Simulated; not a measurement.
**CuB: from a guess to a relaxed structure**

The task: take a trial cell of CuB to zero force and stress.

Computed with an electronic-structure code (DFT PBE, scalar-relativistic, plane waves, PAW, unless a step's input says otherwise).

## (1) The starting structure

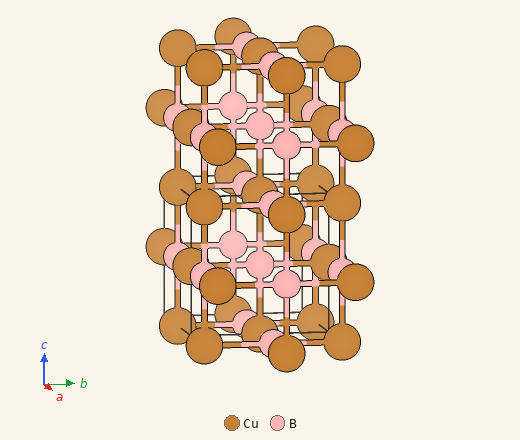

The starting structure, seen slightly off an axis (copper orange, boron pink). 2×1×2 cells are drawn. Atoms on the faces are drawn again on the opposite ones.

Coordinates:

```cif
data_structure
_symmetry_space_group_name_H-M 'Pm-3m'
_symmetry_Int_Tables_number 221
_cell_length_a 4.1987
_cell_length_b 4.1987
_cell_length_c 4.1987
_cell_angle_alpha 90.000
_cell_angle_beta 90.000
_cell_angle_gamma 90.000
_cell_volume 74.02
loop_
_atom_site_label
_atom_site_type_symbol
_atom_site_symmetry_multiplicity
_atom_site_Wyckoff_symbol
_atom_site_fract_x
_atom_site_fract_y
_atom_site_fract_z
_atom_site_occupancy
Cu1 Cu 3 d 0.50000 0.00000 0.00000 1
B1 B 3 c 0.00000 0.50000 0.50000 1
```

A structure generator made this guess: random cell by space group and Wyckoff sites (Pm-3m, No. 221). Its size is a rough estimate.

## (2) Probe: one point on a coarse mesh

Input file input.yaml:

```yaml
crystal:
  lattice:
    - [4.19866738, 0.0, 0.0]
    - [0.0, 4.19866738, 0.0]
    - [0.0, 0.0, 4.19866738]
  atoms:
    - { symbol: Cu, position: [0.5, 0.0, 0.0] }
    - { symbol: Cu, position: [0.0, 0.5, 0.0] }
    - { symbol: Cu, position: [0.0, 0.0, 0.5] }
    - { symbol: B, position: [0.0, 0.5, 0.5] }
    - { symbol: B, position: [0.5, 0.0, 0.5] }
    - { symbol: B, position: [0.5, 0.5, 0.0] }
basis:
  ecutwfc: 420
kpoints:
  mp_grid: { grid: [4, 4, 4] }
hamiltonian:
  xc: pbe
scf:
  occupations: { method: gaussian, width: 0.1 }
  lower_state_search: "off"
output:
  forces: true
  stress: true
  eigenvalues: true
```

The run is started by

```sh
$ dft run input.yaml --threads 1 --pin off --max-ram 2048MiB --backend cpu --events-out ev --progress --plain --runs-dir out
```

The program printed, shortened:

```text
Warning: RAYON_NUM_THREADS=1 ignored (pool sized by the plan → 1); use --threads N
[...]
Pseudopotentials: kind: paw
Pseudopotential: Cu, paw, valence charge 19, recommended cutoff 420 eV (normal), Cu.paw
Pseudopotential: B, paw, valence charge 3, recommended cutoff 420 eV (normal), B.paw
Functional definition: PBE
[...]
Crystal: 6 atoms, lattice volume = 74.018 Å³
Basis set: ecut = 420 eV, 1419 PW (Γ), exchange–correlation on 60×60×60 points (8 copies of the dense FFT grid, shifted against one another)
Bands: 40, of which v1, the nominal top of the filled ones, is band 33 counted from 1 (32 counted from 0)
Symmetry: 48 space group operations
Space group: Pm-3m (ITA 221), of the structure as read, at distance tolerance 4.2e-5 Å
[...]
SCF converged after 8 iterations
Free energy (F): -20337.196547 eV
[...]
E sigma→0 (E₀):  -20337.187511 eV
Entropy (-TS):   -0.018073 eV (-3.012 meV/atom)
Fermi energy:    10.422381 eV
[...]
--- Forces (eV/Å), atoms counted from 1 ---
  atom   1  Cu     0.00000000    -0.00000000     0.00000000
  atom   2  Cu     0.00000000    -0.00000000     0.00000000
  atom   3  Cu     0.00000000    -0.00000000    -0.00000000
  atom   4  B      0.00000000     0.00000000     0.00000000
  atom   5  B     -0.00000000    -0.00000000     0.00000000
  atom   6  B     -0.00000000     0.00000000    -0.00000000
[...]
--- Stress (GPa, compression-positive) ---
      -10.900301      -0.000000       0.000000
        0.000000     -10.900301      -0.000000
        0.000000       0.000000     -10.900301
  P = ⅓ Tr σ = -10.9003 GPa (-109.003 kbar)
--- Band table (eV; the first three rows and the last of 10) ---
[...]
```

Run time: 1.9 s. Hardware: 1 thread of Intel Xeon Platinum 8488C (Sapphire Rapids), shared host; peak memory 0.38 GiB.

The probe gives pressure -10.9 GPa, largest force 0.00 eV/Å, gap on this mesh none (metal). A cheap, loose relaxation comes first.

(Continued in part 2 of 3.)
